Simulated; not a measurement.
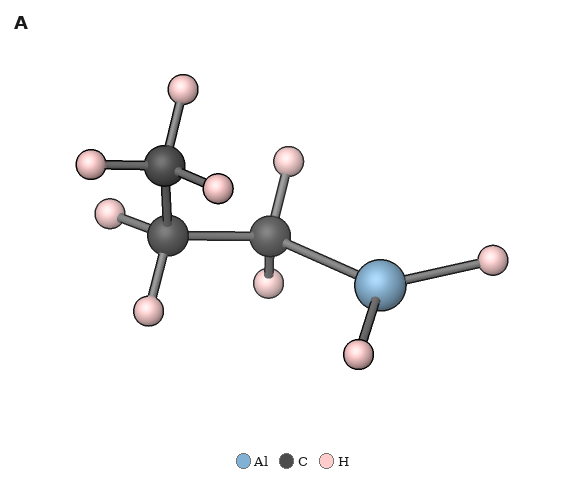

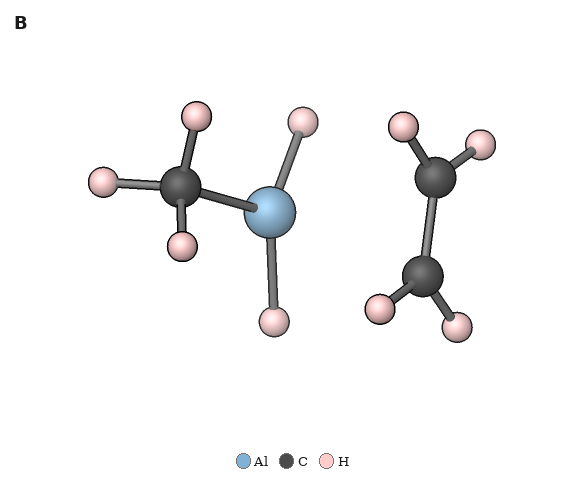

2 stationary structures of one formula. Geometries: PBE0-D4/def2-TZVP. Electronic energies: CCSD(T)/CBS (MP2 limit from def2-TZVPP and def2-QZVPP plus CCSD(T) − MP2), without zero-point energy. Each is one conformer, not always the lowest.

**Rank them by energy, lowest first.**

A is lowest (a minimum); B lies 11.5 kcal/mol above it (a minimum).
